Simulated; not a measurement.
The dubnium ion Db⁺; electrons: [Rn] 5f14 6d2 7s2 (high spin). Theory: scalar-relativistic Kohn-Sham, PBE, spin-polarised, spherical densities, finite nucleus (computed with the in-house radial solver).

```
Z 105
configuration [Rn] 5f14 6d2 7s2
relativity scalar-relativistic
functional pbe,pbe
spin polarised
nucleus finite rms 5.9599 fm
c 137.035999084
```

Wanted: the number of electrons inside radius r (solid) and the radial density 4πr²ρ (dashed).

The count levels off at 104 electrons. Half of them lie within 0.319 bohr, 90 % within 1.25 bohr and 99 % within 3.16 bohr. The radial density has minima at 0.0138, 0.0613, 0.171 and 0.468 bohr, where the count stands at 1.8, 10.6, 30.3 and 63.2; these part the shells that the density resolves.

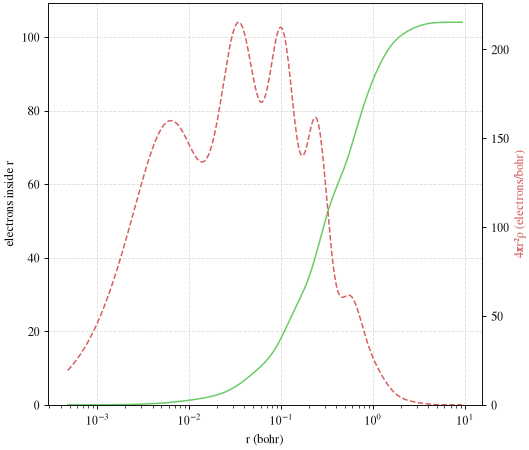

The run behind this took 0.49 s on one thread (processor not recorded).
